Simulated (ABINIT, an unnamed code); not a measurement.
# Tl2Te (Fm-3m): response to strain, field and displacements, part 2 of 3

Aim: elastic and dielectric response of Tl2Te (Fm-3m).

ABINIT 10.8.3; DFT LDA, scalar-relativistic, plane waves, HGH norm-conserving pseudopotentials.

So far. Step 2 (Relaxation): The volume changes by -4.8 % from the cell with which this run began. Step 5 (Linear response at Γ): The acoustic modes at Γ come out as far as 0.1 cm⁻¹ from zero, where they should vanish, a small numerical error; the Born charges miss their sum rule by 0.14 e, too much: mesh or cutoff is short for the field response. The relaxed cell has a = 7.415 Å (conventional setting).

The structure was built from a prototype and need not be the compound's stable phase.

## 6. Modes with the sum rule

anaddb reads the merged derivatives, imposes the acoustic sum rule and charge neutrality, and adds the LO-TO term along chosen directions. Relaxed-ion constants follow from the clamped ones, the internal strain and the force constants.

Input file anaddb.abi:

```
ddb_filepath "gamma_DDB"
output_file "anaddb.abo"
outdata_prefix "anaddb"
asr 1
chneut 1
enunit 2
eivec 1
nph1l 1
qph1l 0.0 0.0 0.0 1.0
dieflag 3
nph2l 3
qph2l 
    1.0 0.0 0.0 0.0
    0.0 0.0 1.0 0.0
    1.0 1.0 1.0 0.0
elaflag 3
instrflag 1
```

Input file mrgddb.in:

```
gamma_DDB
merged
2
dfpt_gammao_DS2_DDB
gso_DDB
```

Command:

```sh
mrgddb < mrgddb.in > mrgddb.log
OMP_NUM_THREADS=1 anaddb anaddb.abi > anaddb.log
```

anaddb.abo, the main output file:

```text
[banners, grids, parts of the stress and lines that vanish by symmetry left out]
-outvars_anaddb: echo values of input variables ----------------------

 Flags :
[...]
Dielectric Tensor and Effective Charges
[...]
Effective charge tensors after
[...]
Phonon wavevector (reduced coordinates) :  0.00000  0.00000  0.00000
 Phonon energies in Hartree :
[...]
Phonon energies in meV     :
-  0.000000E+00  0.000000E+00  0.000000E+00  7.463129E+00  7.463129E+00
-  7.463129E+00  1.051625E+01  1.051625E+01  1.051625E+01
 Phonon frequencies in cm-1    :
-  0.000000E+00  0.000000E+00  0.000000E+00  6.019420E+01  6.019420E+01
-  6.019420E+01  8.481925E+01  8.481925E+01  8.481925E+01
 Phonon frequencies in Thz     :
-  0.000000E+00  0.000000E+00  0.000000E+00  1.804577E+00  1.804577E+00
-  1.804577E+00  2.542817E+00  2.542817E+00  2.542817E+00
 Phonon energies in Kelvin  :
-  0.000000E+00  0.000000E+00  0.000000E+00  8.660602E+01  8.660602E+01
-  8.660602E+01  1.220360E+02  1.220360E+02  1.220360E+02
[...]
-  1  0.00000000E+00  0.00000000E+00 -1.01132101E-03
-     0.00000000E+00  0.00000000E+00  0.00000000E+00
-  2  0.00000000E+00  0.00000000E+00 -1.01132118E-03
-     0.00000000E+00  0.00000000E+00  0.00000000E+00
-  3  0.00000000E+00  0.00000000E+00 -1.01132118E-03
-     0.00000000E+00  0.00000000E+00  0.00000000E+00
[...]
-  1  0.00000000E+00  1.01132101E-03  0.00000000E+00
-     0.00000000E+00  0.00000000E+00  0.00000000E+00
-  2  0.00000000E+00  1.01132118E-03  0.00000000E+00
-     0.00000000E+00  0.00000000E+00  0.00000000E+00
-  3  0.00000000E+00  1.01132118E-03  0.00000000E+00
-     0.00000000E+00  0.00000000E+00  0.00000000E+00
[...]
-  1  1.01132101E-03  0.00000000E+00  0.00000000E+00
-     0.00000000E+00  0.00000000E+00  0.00000000E+00
-  2  1.01132118E-03  0.00000000E+00  0.00000000E+00
-     0.00000000E+00  0.00000000E+00  0.00000000E+00
-  3  1.01132118E-03  0.00000000E+00  0.00000000E+00
-     0.00000000E+00  0.00000000E+00  0.00000000E+00
[...]
-  1  0.00000000E+00  0.00000000E+00  0.00000000E+00
-     0.00000000E+00  0.00000000E+00  0.00000000E+00
[...]
-     0.00000000E+00  0.00000000E+00  0.00000000E+00
[...]
-     0.00000000E+00  0.00000000E+00  0.00000000E+00
[...]
-     0.00000000E+00  0.00000000E+00  0.00000000E+00
[...]
-     0.00000000E+00  0.00000000E+00  0.00000000E+00
[...]
-     1          0.000000    -0.000000    -0.000000     0.000000
-     2          0.000000     0.000000    -0.000000     0.000000
-     3          0.000000    -0.000000     0.000000     0.000000
-     4         -0.000000     0.000000    -0.000000     0.000000
-     5         -0.000000     0.000000    -0.000000     0.000000
-     6          0.000000    -0.000000    -0.000000     0.000000
-     7         -0.000001     0.000039    -4.200420     4.200420
-     8         -0.000017    -4.200420    -0.000039     4.200420
-     9         -4.200420     0.000017     0.000001     4.200420
[...]
-   1     Real    0.0000E+00  0.0000E+00  0.0000E+00  0.0000E+00  0.0000E+00  0.0000E+00  0.0000E+00
[...]
-   2     Real    0.0000E+00  0.0000E+00  0.0000E+00  0.0000E+00  0.0000E+00  0.0000E+00  0.0000E+00
[...]
-   3     Real    0.0000E+00  0.0000E+00  0.0000E+00  0.0000E+00  0.0000E+00  0.0000E+00  0.0000E+00
[...]
-   4     Real    0.0000E+00  0.0000E+00  0.0000E+00  0.0000E+00  0.0000E+00  0.0000E+00  0.0000E+00
[...]
-   5     Real    0.0000E+00  0.0000E+00  0.0000E+00  0.0000E+00  0.0000E+00  0.0000E+00  0.0000E+00
[...]
-   6     Real    0.0000E+00  0.0000E+00  0.0000E+00  0.0000E+00  0.0000E+00  0.0000E+00  0.0000E+00
[...]
-   7     Real    0.0000E+00  0.0000E+00  6.9074E-05  0.0000E+00  1.1646E-11 -6.3691E-10  6.9074E-05
[...]
-   8     Real    0.0000E+00  6.9074E-05  0.0000E+00  2.7563E-10  0.0000E+00  6.3691E-10  6.9074E-05
[...]
-   9     Real    6.9074E-05  0.0000E+00  0.0000E+00 -2.7563E-10 -1.1649E-11  0.0000E+00  6.9074E-05
[...]
Phonon at Gamma, with non-analyticity in the
[...]
Phonon energies in Hartree :
[...]
Phonon energies in meV     :
-  0.000000E+00  0.000000E+00  0.000000E+00  7.463129E+00  7.463129E+00
[...]
Phonon frequencies in cm-1    :
[...]
Phonon frequencies in Thz     :
[...]
Phonon energies in Kelvin  :
[...]
Phonon at Gamma, with non-analyticity in the
[...]
Phonon energies in Hartree :
[...]
Phonon energies in meV     :
-  0.000000E+00  0.000000E+00  0.000000E+00  7.463129E+00  7.463129E+00
[...]
Phonon frequencies in cm-1    :
-  0.000000E+00  0.000000E+00  0.000000E+00  6.019420E+01  6.019420E+01
[...]
Phonon frequencies in Thz     :
-  0.000000E+00  0.000000E+00  0.000000E+00  1.804577E+00  1.804577E+00
[...]
Phonon energies in Kelvin  :
-  0.000000E+00  0.000000E+00  0.000000E+00  8.660602E+01  8.660602E+01
[...]
-     0.00000000E+00  0.00000000E+00  0.00000000E+00
[...]
-     0.00000000E+00  0.00000000E+00  0.00000000E+00
[...]
Phonon at Gamma, with non-analyticity in the
[...]
Phonon energies in Hartree :
[...]
Phonon energies in meV     :
-  0.000000E+00  0.000000E+00  0.000000E+00  7.463129E+00  7.463129E+00
-  7.463129E+00  1.051625E+01  1.051625E+01  1.158354E+01
 Phonon frequencies in cm-1    :
-  0.000000E+00  0.000000E+00  0.000000E+00  6.019420E+01  6.019420E+01
-  6.019420E+01  8.481925E+01  8.481925E+01  9.342753E+01
 Phonon frequencies in Thz     :
-  0.000000E+00  0.000000E+00  0.000000E+00  1.804577E+00  1.804577E+00
-  1.804577E+00  2.542817E+00  2.542817E+00  2.800887E+00
 Phonon energies in Kelvin  :
-  0.000000E+00  0.000000E+00  0.000000E+00  8.660602E+01  8.660602E+01
-  8.660602E+01  1.220360E+02  1.220360E+02  1.344214E+02
[...]
-  1  0.00000000E+00  0.00000000E+00 -1.01132102E-03
-     0.00000000E+00  0.00000000E+00  0.00000000E+00
-  2  0.00000000E+00  0.00000000E+00 -1.01132118E-03
-     0.00000000E+00  0.00000000E+00  0.00000000E+00
[...]
-     0.00000000E+00  0.00000000E+00  0.00000000E+00
[...]
-     0.00000000E+00  0.00000000E+00  0.00000000E+00
[...]
-  2 -4.57747516E-04  2.78710000E-04  1.79037516E-04
-     0.00000000E+00  0.00000000E+00  0.00000000E+00
-  3 -4.57747516E-04  2.78710000E-04  1.79037516E-04
-     0.00000000E+00  0.00000000E+00  0.00000000E+00
[...]
Direction                     Dielectric constant
[...]
Elastic Tensor (clamped ion) (unit:10^2GP):
[...]
Elastic Tensor (relaxed ion) (unit:10^2GP):
[...]
-0.0000000  -0.0000000   0.0000000   0.0000000 167.7166192  -0.0000000
   0.0000000   0.0000000  -0.0000000  -0.0000000  -0.0000000 167.7166214
-
```

Read from the output:

```yaml
mean_static_dielectric_constant: 48.07
highest_mode_moved_by_the_lo_to_term: 93.43 cm⁻¹
```

No LO-TO term; unit eigenvectors of the mass-weighted matrix, from anaddb's displacements. The modes at Γ (shares of kinetic energy by element, %):

```
mode  frequency (cm⁻¹)  symmetry  Te %  Tl %
   1               0.0  acoustic    24    76
   2               0.0  acoustic    24    76
   3               0.0  acoustic    24    76
   4              60.2       T2g     0   100
   5              60.2       T2g     0   100
   6              60.2       T2g     0   100
   7              84.8       T1u    76    24
   8              84.8       T1u    76    24
   9              84.8       T1u    76    24
```

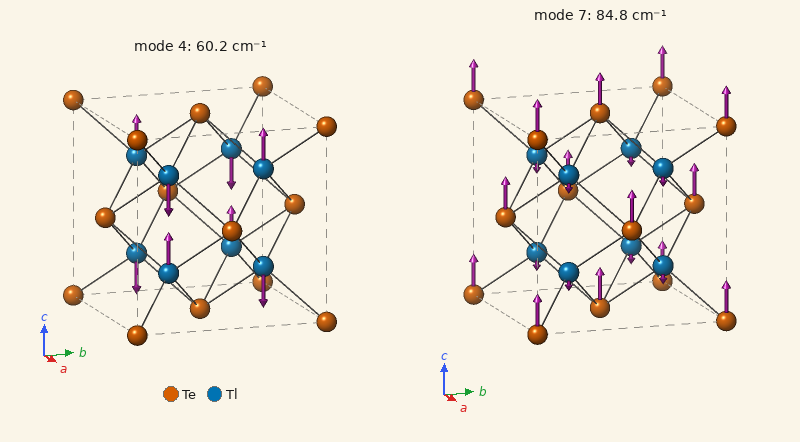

Displacement patterns of modes 4 and 7 at Γ; arrows are exaggerated. Some periodic images of atoms are drawn too.

Trace of the oscillator strength, degenerate modes summed. Infrared lines, with heights relative to the strongest:

```
position (cm⁻¹)  lines merged  IR intensity, relative
             60             3                     0.0
             85             3                     100
```

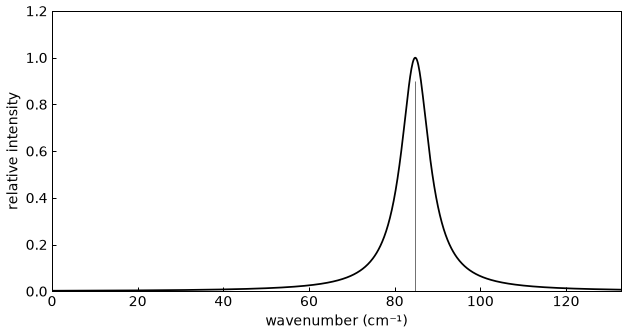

The infrared spectrum, broadened with Lorentzians of width 8 cm⁻¹; bars mark the lines.

Static dielectric tensor (ions relaxed, fixed cell):

```
48.07  0.00  0.00
 0.00 48.07  0.00
 0.00  0.00 48.07
```

The elastic tensors in this log are not taken as results: a check by finite strains did not confirm the stiffness within 3 %.

Before neutrality was imposed the Born charges missed it by 0.14 e, so ε₀, the LO modes and the intensities above are not converged in mesh or cutoff.

## 7. Sum rules set otherwise (asr 0)

Without the rule the raw error of the acoustic modes shows.

Changes to anaddb.abi since step 6:

```diff
@@ -3,4 +3,4 @@
 outdata_prefix "anaddb"
-asr 1
-chneut 1
+asr 0
+chneut 0
 enunit 2
```

mrgddb.in is that of step 6.

anaddb.abo, the main output file:

```text
[banners, grids, parts of the stress and lines that vanish by symmetry left out]
-outvars_anaddb: echo values of input variables ----------------------

 Flags :
[...]
Dielectric Tensor and Effective Charges
[...]
Effective charge tensors after
[...]
Phonon wavevector (reduced coordinates) :  0.00000  0.00000  0.00000
 Phonon energies in Hartree :
[...]
Phonon energies in meV     :
-  6.629579E-03  6.629732E-03  6.630192E-03  7.463136E+00  7.463136E+00
-  7.463136E+00  1.051624E+01  1.051624E+01  1.051624E+01
 Phonon frequencies in cm-1    :
-  5.347116E-02  5.347240E-02  5.347610E-02  6.019425E+01  6.019425E+01
-  6.019425E+01  8.481922E+01  8.481922E+01  8.481922E+01
 Phonon frequencies in Thz     :
-  1.603025E-03  1.603062E-03  1.603173E-03  1.804578E+00  1.804578E+00
-  1.804578E+00  2.542816E+00  2.542816E+00  2.542816E+00
 Phonon energies in Kelvin  :
-  7.693307E-02  7.693485E-02  7.694018E-02  8.660609E+01  8.660609E+01
-  8.660609E+01  1.220359E+02  1.220359E+02  1.220359E+02
[...]
-  1  0.00000000E+00  0.00000000E+00  1.01132251E-03
-     0.00000000E+00  0.00000000E+00  0.00000000E+00
-  2  0.00000000E+00  0.00000000E+00  1.01132071E-03
-     0.00000000E+00  0.00000000E+00  0.00000000E+00
-  3  0.00000000E+00  0.00000000E+00  1.01132071E-03
-     0.00000000E+00  0.00000000E+00  0.00000000E+00
[...]
-  1  0.00000000E+00  1.01132251E-03  0.00000000E+00
-     0.00000000E+00  0.00000000E+00  0.00000000E+00
-  2  0.00000000E+00  1.01132071E-03  0.00000000E+00
-     0.00000000E+00  0.00000000E+00  0.00000000E+00
-  3  0.00000000E+00  1.01132071E-03  0.00000000E+00
-     0.00000000E+00  0.00000000E+00  0.00000000E+00
[...]
-  1  1.01132251E-03  0.00000000E+00  0.00000000E+00
-     0.00000000E+00  0.00000000E+00  0.00000000E+00
-  2  1.01132071E-03  0.00000000E+00  0.00000000E+00
-     0.00000000E+00  0.00000000E+00  0.00000000E+00
-  3  1.01132071E-03  0.00000000E+00  0.00000000E+00
-     0.00000000E+00  0.00000000E+00  0.00000000E+00
[...]
-  1  0.00000000E+00  0.00000000E+00  0.00000000E+00
-     0.00000000E+00  0.00000000E+00  0.00000000E+00
[...]
-     0.00000000E+00  0.00000000E+00  0.00000000E+00
[...]
-     0.00000000E+00  0.00000000E+00  0.00000000E+00
[...]
-     0.00000000E+00  0.00000000E+00  0.00000000E+00
[...]
-     0.00000000E+00  0.00000000E+00  0.00000000E+00
[...]
-     1          0.000000     0.000000     0.078869     0.078869
-     2          0.000000     0.078869    -0.000000     0.078869
-     3          0.078869    -0.000000    -0.000000     0.078869
-     4          0.000000     0.000000    -0.000000     0.000000
-     5          0.000000     0.000000     0.000000     0.000000
-     6         -0.000000     0.000000     0.000000     0.000000
-     7         -0.000000    -0.000036     4.184770     4.184770
-     8         -0.000028     4.184770     0.000036     4.184770
-     9         -4.184770    -0.000028    -0.000000     4.184770
[...]
-   1     Real    0.0000E+00  0.0000E+00  1.9086E-08  0.0000E+00  1.3453E-14  1.5779E-14  1.9086E-08
[...]
-   2     Real    0.0000E+00  1.9086E-08  0.0000E+00  5.0971E-14  0.0000E+00 -1.5779E-14  1.9086E-08
[...]
-   3     Real    1.9086E-08  0.0000E+00  0.0000E+00 -5.0971E-14 -1.3453E-14  0.0000E+00  1.9086E-08
[...]
-   4     Real    0.0000E+00  0.0000E+00  0.0000E+00  0.0000E+00  0.0000E+00  0.0000E+00  0.0000E+00
[...]
-   5     Real    0.0000E+00  0.0000E+00  0.0000E+00  0.0000E+00  0.0000E+00  0.0000E+00  0.0000E+00
[...]
-   6     Real    0.0000E+00  0.0000E+00  0.0000E+00  0.0000E+00  0.0000E+00  0.0000E+00  0.0000E+00
[...]
-   7     Real    0.0000E+00  0.0000E+00  6.8560E-05  0.0000E+00 -2.5802E-12 -5.9179E-10  6.8560E-05
[...]
-   8     Real    0.0000E+00  6.8560E-05  0.0000E+00 -4.5695E-10  0.0000E+00  5.9179E-10  6.8560E-05
[...]
-   9     Real    6.8560E-05  0.0000E+00  0.0000E+00  4.5695E-10  2.5842E-12  0.0000E+00  6.8560E-05
[...]
Phonon at Gamma, with non-analyticity in the
[...]
Phonon energies in Hartree :
[...]
Phonon energies in meV     :
-  6.629579E-03  6.629732E-03  7.363842E-02  7.463136E+00  7.463136E+00
[...]
Phonon frequencies in cm-1    :
[...]
Phonon frequencies in Thz     :
[...]
Phonon energies in Kelvin  :
[...]
Phonon at Gamma, with non-analyticity in the
[...]
Phonon energies in Hartree :
[...]
Phonon energies in meV     :
-  6.629732E-03  6.630192E-03  7.363837E-02  7.463136E+00  7.463136E+00
[...]
Phonon frequencies in cm-1    :
-  5.347240E-02  5.347610E-02  5.939335E-01  6.019425E+01  6.019425E+01
[...]
Phonon frequencies in Thz     :
-  1.603062E-03  1.603173E-03  1.780568E-02  1.804578E+00  1.804578E+00
[...]
Phonon energies in Kelvin  :
-  7.693485E-02  7.694018E-02  8.545378E-01  8.660609E+01  8.660609E+01
[...]
Phonon at Gamma, with non-analyticity in the
[...]
Phonon energies in Hartree :
[...]
Phonon energies in meV     :
-  6.629650E-03  6.630018E-03  7.363839E-02  7.463136E+00  7.463136E+00
[...]
Phonon frequencies in cm-1    :
-  5.347173E-02  5.347470E-02  5.939337E-01  6.019425E+01  6.019425E+01
[...]
Phonon frequencies in Thz     :
-  1.603042E-03  1.603131E-03  1.780568E-02  1.804578E+00  1.804578E+00
[...]
Phonon energies in Kelvin  :
-  7.693389E-02  7.693817E-02  8.545380E-01  8.660609E+01  8.660609E+01
[...]
-  2  9.99024207E-05  6.59907309E-04 -7.59810129E-04
-     0.00000000E+00  0.00000000E+00  0.00000000E+00
-  3  9.99024207E-05  6.59907309E-04 -7.59810129E-04
-     0.00000000E+00  0.00000000E+00  0.00000000E+00
[...]
-  1  8.19675354E-04 -4.96356509E-04 -3.23319901E-04
-     0.00000000E+00  0.00000000E+00  0.00000000E+00
-  2  8.19673896E-04 -4.96355622E-04 -3.23319323E-04
-     0.00000000E+00  0.00000000E+00  0.00000000E+00
-  3  8.19673896E-04 -4.96355622E-04 -3.23319323E-04
-     0.00000000E+00  0.00000000E+00  0.00000000E+00
[...]
-  1  0.00000000E+00  0.00000000E+00  0.00000000E+00
-     0.00000000E+00  0.00000000E+00  0.00000000E+00
[...]
-  2 -4.57747838E-04  2.78712709E-04  1.79035129E-04
-     0.00000000E+00  0.00000000E+00  0.00000000E+00
-  3 -4.57747838E-04  2.78712709E-04  1.79035129E-04
-     0.00000000E+00  0.00000000E+00  0.00000000E+00
[...]
Direction                     Dielectric constant
[...]
Elastic Tensor (clamped ion) (unit:10^2GP):
[...]
Elastic Tensor (relaxed ion) (unit:10^2GP):
[...]
-0.0000000  -0.0000000   0.0000000   0.0000000 167.7120162  -0.0000000
   0.0000000   0.0000000  -0.0000000  -0.0000000  -0.0000000 167.7120184
-
```

Numbers from this step:

```yaml
mean_static_dielectric_constant: 48.00
```

Zone-centre frequencies as printed; negative means imaginary. Modes:

```
mode  frequency (cm⁻¹)
   1              0.05
   2              0.05
   3              0.05
   4             60.19
   5             60.19
   6             60.19
   7             84.82
   8             84.82
   9             84.82
```

The elastic tensors in this log are not taken as results: a check by finite strains did not confirm the stiffness within 3 %.

(Continued in part 3 of 3.)

[Host names and launcher messages were left out of these logs when they were recorded.]

[Logs are printed without paths, hosts, clocks, repeated set-up lines and the standing remarks that a program may print on its own settings, such as how far it seeks lower states.]

[Hosts, paths, dates, database ids (printed as entryN), source tags and the programs' standing remarks are cut or masked in the printed files.]
